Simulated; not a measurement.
# The perfect Ni wire of staggered 3-rings, part 2 of 3

Aim: is the Ni wire of staggered 3-rings a metal or a semiconductor?

DFT PBE, plane waves, PAW; relaxation of a wire's period (the session's first sound run).

So far. Step 2 (The relaxed wire): The cell's length comes to 3.985 Å with an absolute moment of 5.95 μB a cell.

## Step 3: Bands of the perfect wire

This step: DFT PBE, plane waves, PAW; channels and complex bands of a perfect wire.

At the relaxed period the Bloch states of the perfect wire are found at each energy: those that move forward count the open channels, and those that decay describe how a disturbance dies away inside the wire itself. An energy step of 0.035 eV is under the 0.039 eV that the program asks for its thermal average at 300 K.

input.yaml reads:

```yaml
crystal:
  lattice:
    - [9.617, 0.0, 0.0]
    - [0.0, 9.239, 0.0]
    - [0.0, 0.0, 3.98455314]
  atoms:
    - { symbol: Ni, position: [0.430112628, 0.625659183, 0.0], spin: 0.88 }
    - { symbol: Ni, position: [0.430112628, 0.374366312, 0.0], spin: 0.88 }
    - { symbol: Ni, position: [0.639574719, 0.500012748, 0.0], spin: 0.87 }
    - { symbol: Ni, position: [0.360382295, 0.500012748, 0.5], spin: 0.87 }
    - { symbol: Ni, position: [0.569844386, 0.625659183, 0.5], spin: 0.88 }
    - { symbol: Ni, position: [0.569844386, 0.374366312, 0.5], spin: 0.88 }
magnetization:
  spin_polarized: true
kpoints:
  mp_grid: { grid: [1, 1, 21] }
  band_path: { path: ["Γ", Z], npoints: 50 }
scf:
  occupations: { method: fermi_dirac, width: 0.05 }
hamiltonian:
  xc: pbe
output:
  transmission:
    e_range: [-2, 2]
    de: 0.035
    kmesh: [1, 1]
    reduced_basis: true
    leads: [[0, 0]]
  dos: { e_range: [-5, 4] }
  write_potential: true
  write_density: true
  volumetric_format: npy
  elf: true
```

Run with:

```
> dft run input.yaml --threads 8 --pin off --max-ram 16384MiB --backend cpu --events-out ev --progress --plain --runs-dir out
```

Numbers of over 12 decimals in the logs are rounded to 6 here.

Log:

```text
[...]
Crystal: 6 atoms, lattice volume = 354.033 Å³
Basis set: ecut = 420 eV, 6939 PW (Γ)
Bands: 68, of which v1, the nominal top of the filled ones, is band 54 counted from 1 (53 counted from 0)
Symmetry: 8 space group operations
[...]
k-points: 11 of 21
[...]
Starting moments: Σ|m| = 5.26 μB on 6 of 6 sites
[...]
SCF iter   1: F=—  HF=-35022.268814 eV  |F-HF|=—  |Δ(HF+E_count)|=         —  Δρ=2.86e-2 (↑2.86e-2 ↓2.21e-2)  dr2=1.25e1  dr2_m=9.37e-1  M=6.191 μB ∫|m|=6.308 μB  β_m=0.30  ethr=3.10e-3  ⟨swp⟩=8.1  Hψ=7108  notcnv=0  defer=4
[...]
SCF iter  12: F=-35029.619585 eV  HF=-35029.619585 eV  |F-HF|=1.24e-8  |Δ(HF+E_count)|=   4.75e-9  Δρ=2.99e-6 (↑8.30e-7 ↓2.99e-6)  dr2=2.87e-8  dr2_m=7.61e-9  M=5.616 μB ∫|m|=5.951 μB  ethr=9.26e-11  ⟨swp⟩=12.1  Hψ=5925  notcnv=0
SCF 1 converged in 12 iterations: F = -35029.619585 eV  dr2 = 2.87e-8
[...]
transmission: 10 of 60 steps passed
transmission: 15 of 60 steps passed
[...]
transmission: 60 of 60 steps passed
WARN: The output density's exchange-correlation potential varies sharply where the density is thin. Do not read a vacuum level from v_tot or v_xc, or from such a field of the output density. On a cell that repeats whose density bears no net charge and no dipole along the vacuum's axis use v_es (v_loc + v_h of the components); under efield.dipole_correction with no amplitude use v_es + v_field, which holds any externa [...]
NSCF: frozen V_eff on 51 k-points
SCF converged after 12 iterations
Magnetization: 5.6156 μB (56.8078 up, 51.1922 down)
Absolute magnetization: 5.9538 μB (∫|ρ↑−ρ↓|, with the PAW one-centre terms)
[...]
Per-site moments (μB) at R_I (Å): [(0.879393, 0.957699), (0.879393, 0.957699), (0.875953, 0.959039), (0.875953, 0.959039), (0.879393, 0.957699), (0.879393, 0.957699)]
Free energy (F): -35029.619585 eV
[...]
Internal energy: -35029.546965 eV  (E = F + TS)
E sigma→0 (E₀):  -35029.583275 eV
Entropy (-TS):   -0.072620 eV (-12.103 meV/atom)
Fermi energy:    -0.064722 eV
[...]
--- Band table (eV; the first three rows and the last of 22) ---
  k-point 0 ↑: bands = [... 50 lower, -1.1427, -1.0850, -1.0819, -1.0216, -0.9212, -0.9204, -0.3840, 1.4224, ... 10 higher]
  k-point 1 ↑: bands = [... 50 lower, -1.1873, -1.0539, -1.0513, -1.0237, -0.9034, -0.9028, -0.4011, 1.4426, ... 10 higher]
  k-point 2 ↑: bands = [... 50 lower, -1.1705, -1.0299, -1.0259, -1.0231, -0.8496, -0.8494, -0.4514, 1.5036, ... 10 higher]
  k-point 10 ↓: bands = [... 50 lower, 0.0466, 0.0736, 0.1750, 0.1822, 0.2561, 0.2640, 1.1997, 1.2135, ... 10 higher]
--- Transmission ---
  basis      : 783 plane waves across, 5 finite elements along
  points     : 1, standing for a mesh of 1 x 1
  filling    : by the input's occupations and mesh, since the crystals that have channels conduct as metals do. If one of these is a semiconductor, that mesh has misplaced its level
  energies   : 115 from -2.000000 to 1.990000 eV about the Fermi level, 0.035000 eV apart; the leads are filled to 0.000000 eV, and channels, transmission and decay are at -0.005000 eV
  crystal 0  : Ni6, at the sites [0, 0], period 3.9846 Å: whole cells are its period
    offset         : up to 0.0000 Å between an atom of the period and one for which it stands
    filled         : 12.1 meV under the level at which it is neutral
    channels       : 3.000000e0 up, 6.000000e0 down
    conductance    : 3.7189e14 S/m² at 300 K; may be off by some 0.2 % by where its bands' edges are placed, 4.9 % from the distance to neutral
```

The job ended after 3 min (8 threads of Intel Xeon 6975P-C (Granite Rapids), shared host; peak memory 2.8 GiB).

Numbers from this step:

| Quantity | Value |
| --- | --- |
| energy at zero smearing | -35029.5833 eV |
| total moment | 5.616 μB |
| absolute moment | 5.954 μB |
| channels at the energy nearest the Fermi level, spin up | 3 |
| channels at the energy nearest the Fermi level, spin down | 6 |
| conductance of the lead as this run defines it | 4.265 G₀ |
| band gap | 0 eV |

The open channels of the lead by energy, zero at the Fermi level:

```
energy (eV)  spin up  spin down
     -2.000        4          4
     -1.790        8          9
     -1.615        3          4
     -1.405        4          2
     -1.195        8          4
     -0.985        5          4
     -0.810        8          3
     -0.600        4          4
     -0.390        4          7
     -0.215        3          5
     -0.005        3          6
      0.205        3          9
      0.415        3          4
      0.590        3          4
      0.800        3          3
      1.010        3          3
      1.185        3          3
      1.395        3          3
      1.605        5          3
      1.815        6          4
```

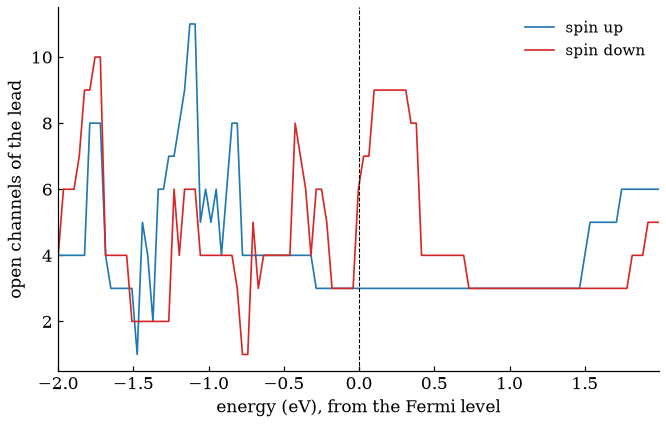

Open channels of the lead, plotted against energy.

Spin up; the slowest values at each energy, most degenerate partners merged, listed up to 1.5 1/Å. Im kz of the slowest decaying states against energy, zero at the Fermi level:

```
energy (eV)  decay 1 (Å⁻¹)  decay 2 (Å⁻¹)  decay 3 (Å⁻¹)  decay 4 (Å⁻¹)
     -2.000          0.158          0.159          0.230          0.383
     -1.510         0.0290         0.0964          0.123          0.124
     -0.985         0.0117          0.136          0.241          0.249
     -0.495          0.414          0.418          0.420          0.810
     -0.005          0.307          0.540          0.665          0.669
      0.485          0.460          0.611          0.663          0.806
      1.010          0.386          0.409          0.493          0.552
      1.500         0.0960          0.257          0.603          0.893
```

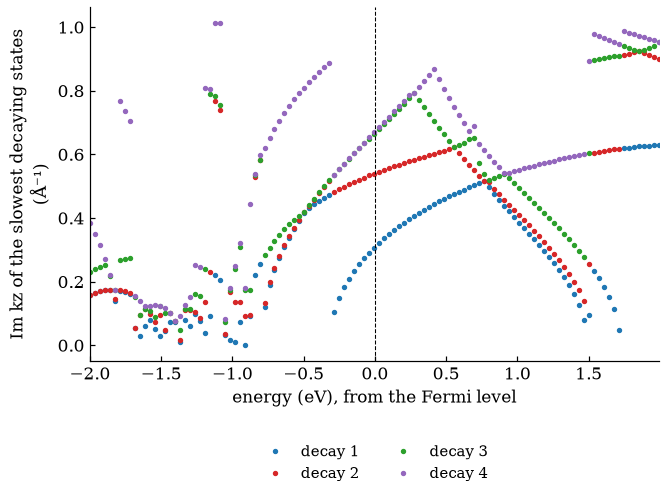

Im kz of the slowest decaying states against energy.

Spin down; the slowest values at each energy, most degenerate partners merged, listed up to 1.5 1/Å. Im kz of the slowest decaying states against energy, zero at the Fermi level:

```
energy (eV)  decay 1 (Å⁻¹)  decay 2 (Å⁻¹)  decay 3 (Å⁻¹)  decay 4 (Å⁻¹)
    -2.0000         0.0628          0.257          0.292          0.293
    -1.7550          0.626          0.627           1.06           1.07
    -1.5100         0.0655         0.0794          0.218          0.299
    -1.2650          0.133          0.136          0.206          0.207
    -0.9850          0.201          0.206          0.276          0.276
    -0.7400         0.0450         0.0571         0.0578          0.274
    -0.4950          0.145          0.147          0.174          0.176
    -0.2500          0.172          0.173          0.175          0.317
    -0.0050         0.0699          0.164          0.319          0.621
     0.2400          0.414          0.734          0.739          0.779
     0.4850          0.182          0.192          0.474          0.568
     0.7650          0.106          0.389          0.397          0.522
     1.0100          0.281          0.503          0.519          0.556
     1.2550          0.370          0.459          0.607          0.648
     1.5000          0.298          0.432          0.445          0.726
     1.7450          0.107          0.243          0.423          0.478
```

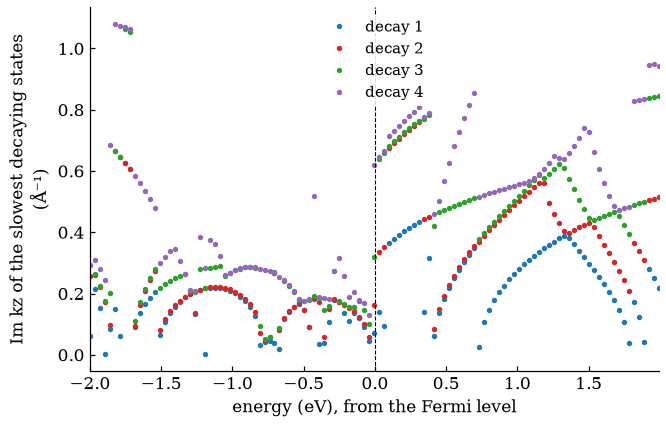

Im kz of the slowest decaying states against energy.

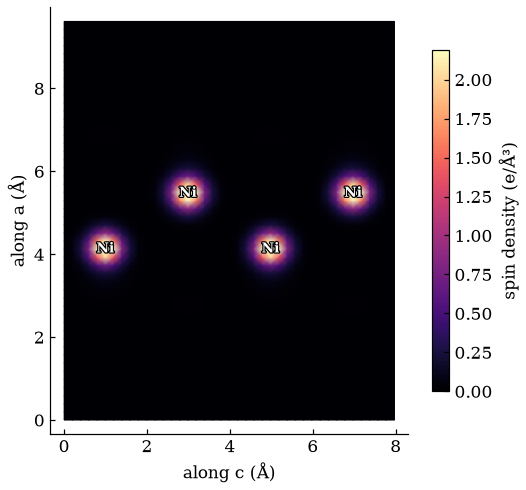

Spin density in the ca plane at fractional y = 0.374, with atoms of Ni within 0.2 Å of it. The map starts off the cell's origin, so that atoms lie inside it.

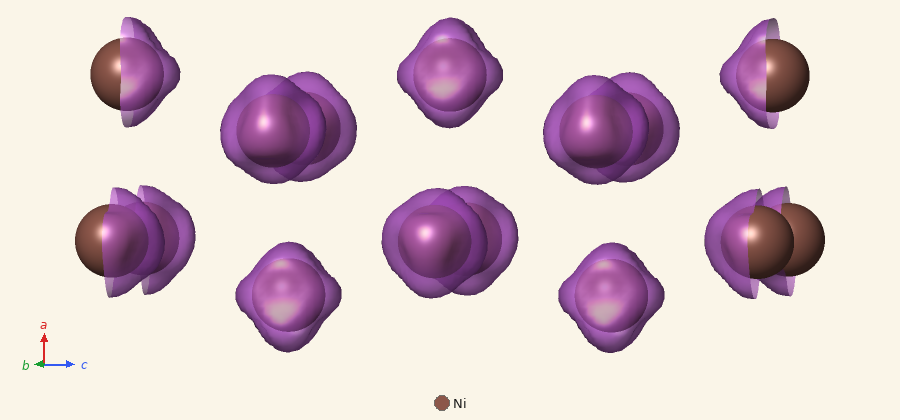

Surface of spin density = 0.21 e/Å³, which holds about 70 % of the integral of its size. 1×1×2 cells are drawn.

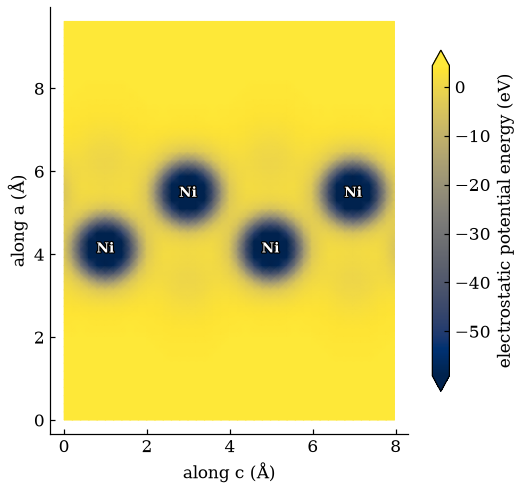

Electrostatic potential energy in the ca plane at fractional y = 0.374, with atoms of Ni within 0.2 Å of it. With pseudopotentials it is smooth inside the atoms' cores, unlike the true potential. The map starts off the cell's origin, so that atoms lie inside it.

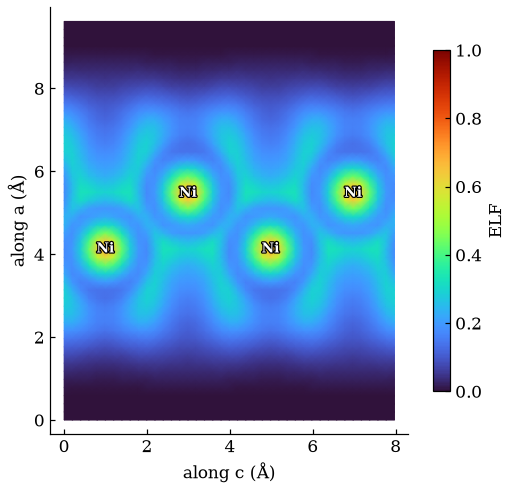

ELF in the ca plane at fractional y = 0.374, with atoms of Ni within 0.2 Å of it. It is the smooth field of the valence electrons, not physical close to the nuclei. The map starts off the cell's origin, so that atoms lie inside it.

By hand: the program gives 3.7189 × 10^14 S/m² over the cell's cross-section of 88.85 Å² = 8.885 × 10^-19 m², so one cell conducts 3.304 × 10^-4 S. Divided by G0 = 2e²/h = 7.748 × 10^-5 S this is 4.26 G0, a resistance of 3.03 kΩ.

At the computed energy nearest the Fermi level there are 3 spin-up and 6 spin-down channels, and the thermal average gives 4.26 G₀.

## Step 4: Another level of theory, level LDA, cutoff 420 eV

This step: DFT LDA, plane waves, PAW; bands of a perfect wire at the PBE geometry.

The atoms stay at the PBE geometry and the functional changes. At fixed atoms LDA and the gradient-corrected functionals usually give like bands; this run checks that. Against the first PBE run of this kind, the mesh along the wire has 16 points against 21.

input.yaml, the sections that differ from step 3:

```yaml
kpoints:
  mp_grid: { grid: [1, 1, 16] }
  band_path: { path: ["Γ", Z], npoints: 50 }
hamiltonian:
  xc: lda
# crystal, magnetization, scf: as in step 3
# output: removed
```

Log:

```text
[...]
Crystal: 6 atoms, lattice volume = 354.033 Å³
Basis set: ecut = 420 eV, 6939 PW (Γ)
Bands: 68, of which v1, the nominal top of the filled ones, is band 54 counted from 1 (53 counted from 0)
Symmetry: 8 space group operations
[...]
k-points: 9 of 16
[...]
Starting moments: Σ|m| = 5.26 μB on 6 of 6 sites
[...]
SCF iter   1: F=—  HF=-34622.046804 eV  |F-HF|=—  |Δ(HF+E_count)|=         —  Δρ=2.47e-2 (↑2.47e-2 ↓2.34e-2)  dr2=1.21e1  dr2_m=9.82e-1  M=6.274 μB ∫|m|=6.368 μB  β_m=0.30  ethr=3.10e-3  ⟨swp⟩=7.8  Hψ=5792  notcnv=0  defer=6
[...]
SCF iter  11: F=-34629.143881 eV  HF=-34629.143881 eV  |F-HF|=1.84e-8  |Δ(HF+E_count)|=   1.32e-7  Δρ=2.93e-6 (↑2.93e-6 ↓2.18e-6)  dr2=4.74e-8  dr2_m=3.86e-9  M=5.320 μB ∫|m|=5.566 μB  ethr=9.26e-11  ⟨swp⟩=12.7  Hψ=5579  notcnv=0
SCF 1 converged in 11 iterations: F = -34629.143881 eV  dr2 = 4.74e-8
[...]
SCF converged after 11 iterations
Magnetization: 5.3199 μB (56.6599 up, 51.3401 down)
Absolute magnetization: 5.5687 μB (∫|ρ↑−ρ↓|, with the PAW one-centre terms)
[...]
Per-site moments (μB) at R_I (Å): [(0.841843, 0.957699), (0.841843, 0.957699), (0.839561, 0.959039), (0.839561, 0.959039), (0.841843, 0.957699), (0.841843, 0.957699)]
Free energy (F): -34629.143881 eV
[...]
Internal energy: -34629.043063 eV  (E = F + TS)
E sigma→0 (E₀):  -34629.093472 eV
Entropy (-TS):   -0.100818 eV (-16.803 meV/atom)
Fermi energy:    -0.500067 eV
[...]
--- Band table (eV; the first three rows and the last of 18) ---
  k-point 0 ↑: bands = [... 50 lower, -1.4908, -1.4487, -1.4474, -1.2707, -1.1992, -1.1941, -0.7064, 1.1660, ... 10 higher]
  k-point 1 ↑: bands = [... 50 lower, -1.4719, -1.4086, -1.4076, -1.2744, -1.1694, -1.1642, -0.7360, 1.1996, ... 10 higher]
  k-point 2 ↑: bands = [... 50 lower, -1.3873, -1.3798, -1.3786, -1.2852, -1.0868, -1.0816, -0.8217, 1.3012, ... 10 higher]
  k-point 8 ↓: bands = [... 50 lower, -0.4390, -0.4390, -0.2649, -0.2649, -0.2607, -0.2607, 0.9912, 0.9912, ... 10 higher]
```

The job ended after 14 s (8 threads; peak memory 1.8 GiB).

This step gave:

* energy at zero smearing: -34629.0935 eV
* total moment: 5.320 μB
* absolute moment: 5.569 μB

Site moment by atom:

```
atom  site moment (μB)
 Ni1             0.842
 Ni2             0.842
 Ni3             0.840
 Ni4             0.840
 Ni5             0.842
 Ni6             0.842
```

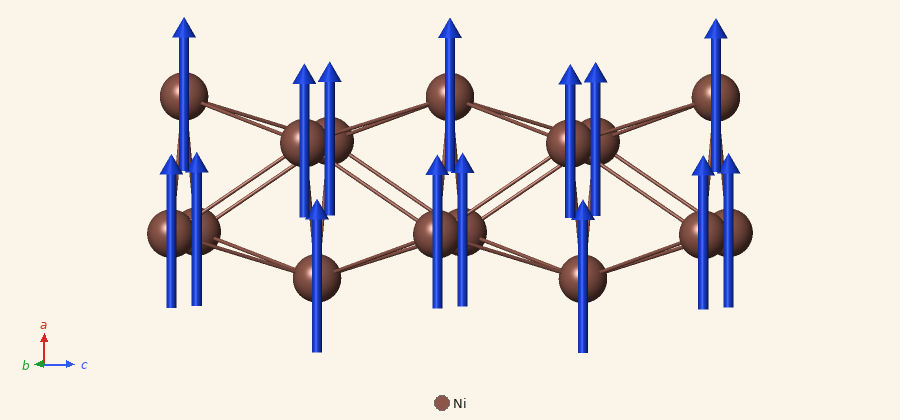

Site moment as arrows, the longest 0.842 μB. Up and down stand for the sign. Arrows give size and sign along the axis of quantisation, drawn up and down the page. 1×1×2 cells are drawn. Some periodic images of atoms are drawn too.

Bands cross the Fermi level, as under PBE at the relaxed period, with an absolute moment of 5.57 μB a cell.

## Step 5: Levels at the same atoms, level PBEsol, cutoff 420 eV

This step: DFT PBEsol, plane waves, PAW; bands of a perfect wire at the PBE geometry.

The atoms stay at the PBE geometry and the functional changes. At fixed atoms LDA and the gradient-corrected functionals usually give like bands; this run checks that. Against the first PBE run of this kind, the mesh along the wire has 16 points against 21.

input.yaml: that of step 4 with these lines changed.

```diff
@@ -20,2 +20,2 @@
 hamiltonian:
-  xc: lda
+  xc: pbesol
```

Log:

```text
[...]
Crystal: 6 atoms, lattice volume = 354.033 Å³
Basis set: ecut = 420 eV, 6939 PW (Γ)
Bands: 68, of which v1, the nominal top of the filled ones, is band 54 counted from 1 (53 counted from 0)
Symmetry: 8 space group operations
[...]
k-points: 9 of 16
[...]
Starting moments: Σ|m| = 5.26 μB on 6 of 6 sites
[...]
k-point 0 ↑: bands = [... 50 lower, -1.2164, -1.1650, -1.1628, -1.0686, -0.9935, -0.9926, -0.4532, 1.3746, ... 10 higher]
  k-point 1 ↑: bands = [... 50 lower, -1.2678, -1.1229, -1.1210, -1.0722, -0.9625, -0.9612, -0.4827, 1.4084, ... 10 higher]
  k-point 2 ↑: bands = [... 50 lower, -1.1829, -1.0961, -1.0940, -1.0830, -0.8746, -0.8729, -0.5682, 1.5104, ... 10 higher]
  k-point 8 ↓: bands = [... 50 lower, -0.0770, -0.0770, 0.0929, 0.0929, 0.0989, 0.0989, 1.2719, 1.2719, ... 10 higher]
[key lines of the parts left out:]
SCF converged after 14 iterations
Magnetization: 5.4705 μB (56.7352 up, 51.2648 down)
Free energy (F): -34819.657436 eV
Fermi energy:    -0.171385 eV
```

Run time: 13 s. Hardware: 8 threads; peak memory 1.8 GiB; 96 s of CPU time.

Bands cross the Fermi level, as under PBE at the relaxed period, with an absolute moment of 5.80 μB a cell.

## Step 6: Another level of theory, level r2SCAN, cutoff 500 eV

This step: DFT r2SCAN, plane waves, PAW; bands of a perfect wire at the PBE geometry.

The atoms stay at the PBE geometry and the functional changes. r2SCAN also reads the kinetic-energy density; it often gives larger moments and wider gaps than PBE, at a higher cost. Against the first PBE run of this kind, the cutoff is 500 eV against 420 and the mesh along the wire has 16 points against 21.

input.yaml: that of step 5 with these lines changed.

```diff
@@ -20,2 +20,2 @@
 hamiltonian:
-  xc: pbesol
+  xc: r2scan
```

Log:

```text
[...]
Crystal: 6 atoms, lattice volume = 354.033 Å³
Basis set: ecut = 500 eV, 9033 PW (Γ), exchange–correlation on 288×288×120 points (64 copies of the dense FFT grid, shifted against one another)
Bands: 68, of which v1, the nominal top of the filled ones, is band 54 counted from 1 (53 counted from 0)
Symmetry: 8 space group operations
[...]
k-points: 9 of 16
[...]
k-point 0 ↑: bands = [... 50 lower, -1.4946, -1.4768, -1.3999, -1.3878, -1.2177, -1.1816, -0.6802, 1.4020, ... 10 higher]
  k-point 1 ↑: bands = [... 50 lower, -1.5382, -1.5175, -1.3616, -1.3479, -1.1871, -1.1520, -0.7099, 1.4385, ... 10 higher]
  k-point 2 ↑: bands = [... 50 lower, -1.5134, -1.4792, -1.3270, -1.3158, -1.0945, -1.0630, -0.7960, 1.5483, ... 10 higher]
  k-point 8 ↓: bands = [... 50 lower, 0.4901, 0.4901, 0.5510, 0.5510, 0.6024, 0.6024, 1.4800, 1.4800, ... 10 higher]
[key lines of the parts left out:]
SCF converged after 23 iterations
Magnetization: 6.1721 μB (57.0861 up, 50.9139 down)
Free energy (F): -35062.374732 eV
Fermi energy:    0.178593 eV
```

Wall time 37 s (8 threads); peak memory 2.7 GiB; 4.3 min of CPU time.

Bands cross the Fermi level, as under PBE at the relaxed period, with an absolute moment of 6.83 μB a cell.

## Step 7: Levels at the same atoms, level PBE, no spin, cutoff 420 eV

This step: DFT PBE, plane waves, PAW; bands of a perfect wire at the PBE geometry.

The same atoms without spin show what the magnetic order does to the bands. Against the first PBE run of this kind, the mesh along the wire has 16 points against 21.

input.yaml, the sections that differ from step 6:

```yaml
crystal:
  lattice:
    - [9.617, 0.0, 0.0]
    - [0.0, 9.239, 0.0]
    - [0.0, 0.0, 3.98455314]
  atoms:
    - { symbol: Ni, position: [0.430112628, 0.625659183, 0.0] }
    - { symbol: Ni, position: [0.430112628, 0.374366312, 0.0] }
    - { symbol: Ni, position: [0.639574719, 0.500012748, 0.0] }
    - { symbol: Ni, position: [0.360382295, 0.500012748, 0.5] }
    - { symbol: Ni, position: [0.569844386, 0.625659183, 0.5] }
    - { symbol: Ni, position: [0.569844386, 0.374366312, 0.5] }
hamiltonian:
  xc: pbe
# kpoints, scf: as in step 6
# magnetization: removed
```

Log:

```text
[...]
Crystal: 6 atoms, lattice volume = 354.033 Å³
Basis set: ecut = 420 eV, 6939 PW (Γ)
Bands: 65, of which v1, the nominal top of the filled ones, is band 54 counted from 1 (53 counted from 0)
Symmetry: 8 space group operations
[...]
k-points: 9 of 16
[...]
--- Band table (eV; the first three rows and the last of 9) ---
  k-point 0: bands = [... 50 lower, -0.6454, -0.5130, -0.5128, -0.4095, -0.3996, -0.2087, 0.1858, 1.6045, ... 7 higher]
  k-point 1: bands = [... 50 lower, -0.6158, -0.4780, -0.4778, -0.3839, -0.3741, -0.2126, 0.1558, 1.6390, ... 7 higher]
  k-point 2: bands = [... 50 lower, -0.5882, -0.3956, -0.3955, -0.3102, -0.3007, -0.2244, 0.0693, 1.7435, ... 7 higher]
  k-point 8: bands = [... 50 lower, -0.4120, -0.4120, -0.2762, -0.2762, -0.2741, -0.2741, 1.1894, 1.1894, ... 7 higher]
[key lines of the parts left out:]
SCF converged after 12 iterations
Free energy (F): -35028.946521 eV
Fermi energy:    -0.246767 eV
```

It took 6.5 s on 8 threads; peak memory 1.4 GiB; 46 s of CPU time.

Bands cross the Fermi level, as under PBE at the relaxed period.

(Continued in part 3 of 3.)

[Logs are printed without paths, hosts, clocks, repeated set-up lines and the standing remarks that a program may print on its own settings, such as how far it seeks lower states.]

[Hosts, paths, dates, database ids (printed as entryN), source tags and the programs' standing remarks are cut or masked in the printed files.]
